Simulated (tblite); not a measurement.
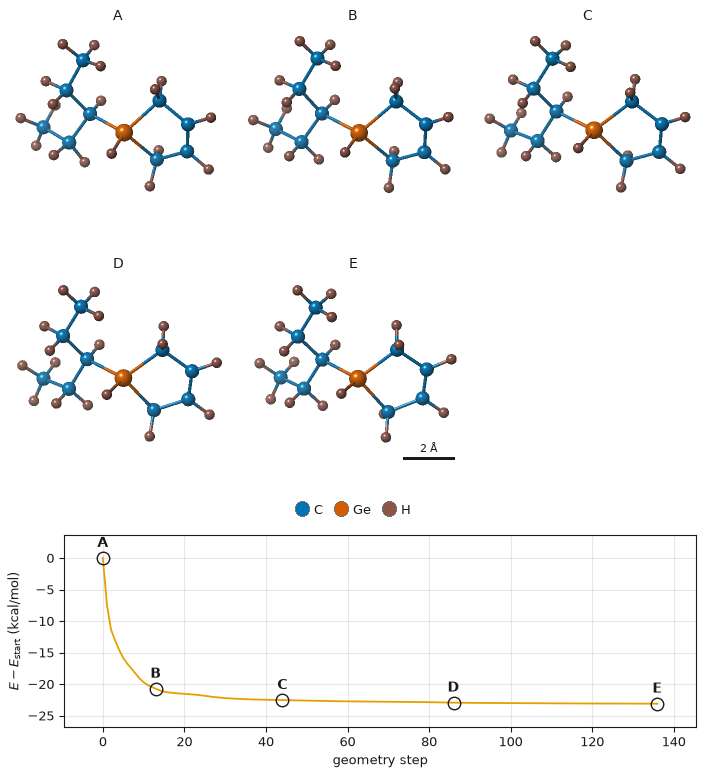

Frames of a relaxation of C9H18Ge, marked on the history of the run. Style: ball-and-stick. Shown at a tilt.

The calculation used GFN2-xTB geometry optimisation, gas phase (tblite 0.8.0). 

What happens along the run?

Answer. An H atom moves most after the best rigid fit: 0.80 Å. By element the largest moves are H 0.80 Å, C 0.37 Å, Ge 0.17 Å. Among the contacts that change: C–Ge 1.902 → 2.019 Å, C–H 1.136 → 1.082 Å, C–C 1.279 → 1.322 Å, C–Ge 1.959 → 1.999 Å. Among the angles between lasting bonds that change: C–C–C 106.7° → 113.7°, C–Ge–H 115.7° → 109.4°, H–C–H 112.6° → 106.7°. Among other motions, torsion angles change about C–Ge by about 25°, C–Ge by about 25°, C–C by about 20°. After 136 geometry steps the energy has fallen by 23.1 kcal/mol. Cost: 6.5 s on 1 thread of Intel(R) Xeon(R) Processor @ 2.50GHz (shared host). From step 0 to 13: an H atom moves most (0.25 Å), energy −20.7 kcal/mol. From step 13 to 44: an H atom moves most (0.28 Å), energy −1.80 kcal/mol. From step 44 to 86: an H atom moves most (0.33 Å), energy −0.40 kcal/mol. From step 86 to 136: an H atom moves most (0.31 Å), energy −0.16 kcal/mol.

```csv
step,"E − E(0), kcal/mol"
0,0.00
1,-7.38
2,-11.35
3,-13.05
4,-14.57
5,-15.85
6,-16.74
7,-17.53
8,-18.32
9,-19.09
10,-19.70
17,-21.38
23,-21.68
30,-22.22
37,-22.43
43,-22.52
50,-22.63
56,-22.70
63,-22.75
70,-22.80
76,-22.82
83,-22.90
90,-22.97
96,-22.99
103,-23.02
109,-23.04
116,-23.06
123,-23.07
129,-23.08
136,-23.10
```
